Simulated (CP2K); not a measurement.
# 1,4-dioxane: bond lengths and angles

1,4-dioxane (C₄H₈O₂), its geometry optimised with PBE in CP2K. Hydrogen atoms carry no label.

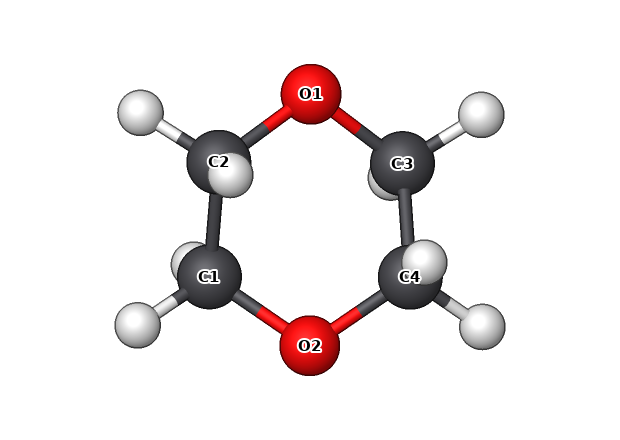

The atoms other than hydrogen don't lie in one plane. Among the bonds without hydrogen the shortest is an O–C bond with 1.443 Å, the longest a C–C bond with 1.521 Å.

| bond | length (Å) |
| --- | --- |
| C1–C2 | 1.521 |
| C1–O2 | 1.444 |
| C2–O1 | 1.446 |
| O1–C3 | 1.443 |
| C3–C4 | 1.520 |
| C4–O2 | 1.445 |

| angle | degrees |
| --- | --- |
| C2–C1–O2 | 112.2 |
| C1–C2–O1 | 112.4 |
| C2–O1–C3 | 111.9 |
| O1–C3–C4 | 112.0 |
| C3–C4–O2 | 112.2 |
| C1–O2–C4 | 111.9 |

Run time: 2.4 min on 4 threads of Arm Neoverse V1, shared host (CP2K, relaxation, PBE, C4H8O2, 14 atoms, basis TZV2P-MOLOPT).
